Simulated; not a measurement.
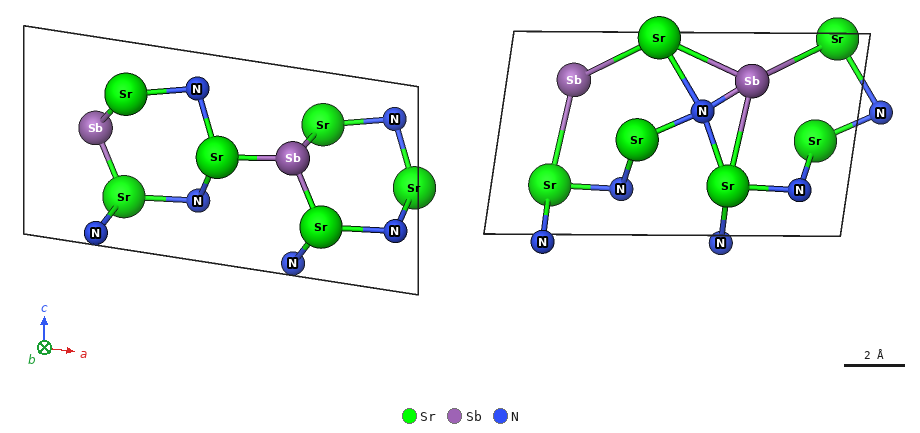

Two geometries of crystalline Sr$_{3}$SbN$_{3}$ (built on the In3AsSe3-8 type type), drawn at one scale. One is the start of a relaxation, the other its converged end. A ball-and-stick model of the conventional cell (2 times the calculation's cell), seen along the b axis. Lengths and directions refer to the drawn axes.

Theory: DFT, PBEsol, plane waves, PAW. Settings: plane-wave cutoff 420 eV; k-point mesh 6 × 6 × 4; occupations fermi dirac; smearing width 0.03 eV; no spin polarisation; cell and atoms relaxed; force threshold 0.01 eV/Å; at most 120 steps.

**Which of the two is the end point?**

The right one is the relaxed one. Over 31 accepted moves (35 points after the start) the energy falls by 2335 meV per atom. The largest force component goes from 7 to 0.0028 eV/Å. The pressure goes from 12.67 to −0.01 GPa. The line search rejected the trial steps at points 24, 29 of the run. At 2 points the geometry stayed and the basis and grid were re-selected for the new cell (energy shift of 0.1 meV per atom at most each time). The atom that moves furthest relative to the cell is a Sr atom (2.55 Å along [2 0 3]). By element the largest moves are Sr 2.55 Å, N 1.93 Å, Sb 1.39 Å. Cell: a 13.407 → 11.976 Å (−10.7 %), b 3.990 → 3.505 Å (−12.2 %), c 6.996 → 6.882 Å (−1.6 %), β 98.8° → 81.9°. Volume −22.7 %. Near-neighbour distances that change, for instance: N–Sr 6.239 → 2.649 Å, Sb–Sr 6.005 → 3.441 Å, Sr–Sr 5.763 → 3.389 Å, N–Sr 4.647 → 2.474 Å. New bonds form, among them: N–Sb (3.97 → 1.95 Å), N–Sr (4.65 → 2.47 Å), N–Sr (6.24 → 2.65 Å). Among the angles between lasting bonds that change: Sb–Sr–Sb 105.3° → 57.4°, Sr–Sb–Sr 105.3° → 57.4°, Sb–Sr–N 115.5° → 80.3°. The space group stays Cm (No. 8). The run took 2.5 min on 4 threads of Intel(R) Xeon(R) Platinum 8559C (Emerald Rapids), on a shared host, peak memory 0.69 GiB.
